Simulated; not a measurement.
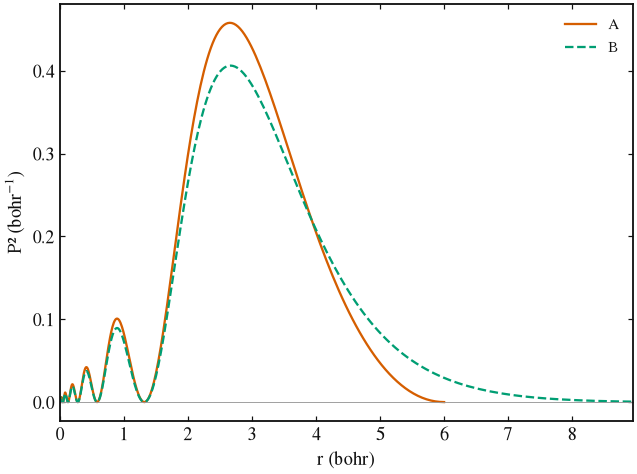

The neutral dubnium atom in [Rn] 5f14 6d3 7s2 (high spin) was computed in two surroundings: the hard spherical wall at 10 bohr; the hard spherical wall at 6 bohr. Level of theory: scalar-relativistic Kohn-Sham, PBE, spin-polarised, spherical densities, finite nucleus. Computed with the in-house radial solver.

The plot shows P² of the 7s down orbital in both runs (large components where relativistic).

Assign A and B.

Answer. A is the hard spherical wall at 6 bohr (⟨r⟩ = 2.94 bohr, eigenvalue −3.96 eV); B is the hard spherical wall at 10 bohr (⟨r⟩ = 3.20 bohr, eigenvalue −5.44 eV). The tighter surroundings squeeze the orbital.

Of two timed runs behind this, the shorter took 0.28 s of wall time and the longer 0.3 s, on one thread (processor not recorded).
